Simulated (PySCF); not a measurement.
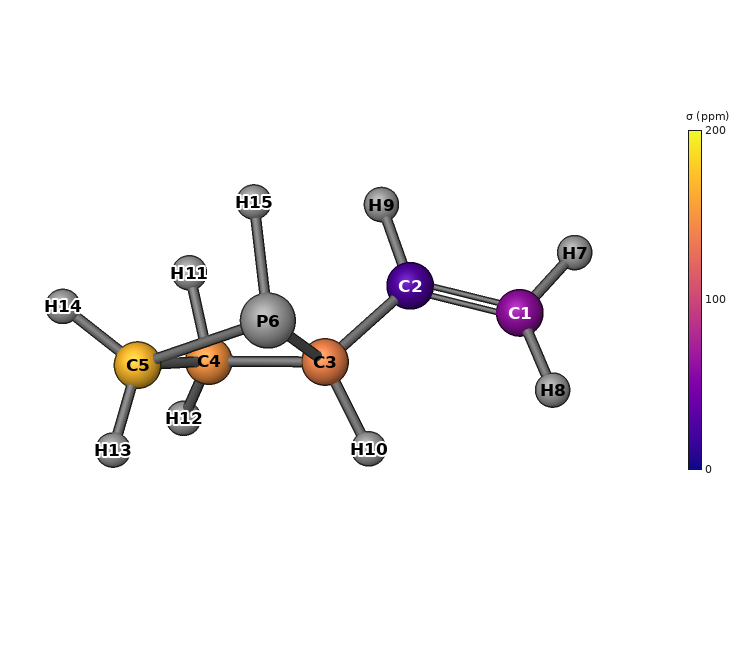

Atoms are coloured by their isotropic NMR shieldings (C only, the others grey). Geometry: a distorted geometry made from a computed GFN2-xTB structure, not a minimum. Properties computed with GIAO PBE0/pcSseg-1 NMR shielding, non-relativistic, gas phase (PySCF 2.14.0).

Give the isotropic NMR shieldings of the C atoms atom by atom.

```json
{"atom": "C1", "σ (ppm)": "61.4"}
{"atom": "C2", "σ (ppm)": "26.6"}
{"atom": "C3", "σ (ppm)": "140.5"}
{"atom": "C4", "σ (ppm)": "149.5"}
{"atom": "C5", "σ (ppm)": "170.6"}
```

Timing: the PBE0/pcSseg-1 NMR shielding run behind this (15 atoms in its input) took 47 s (wall time) on one thread (processor not recorded).
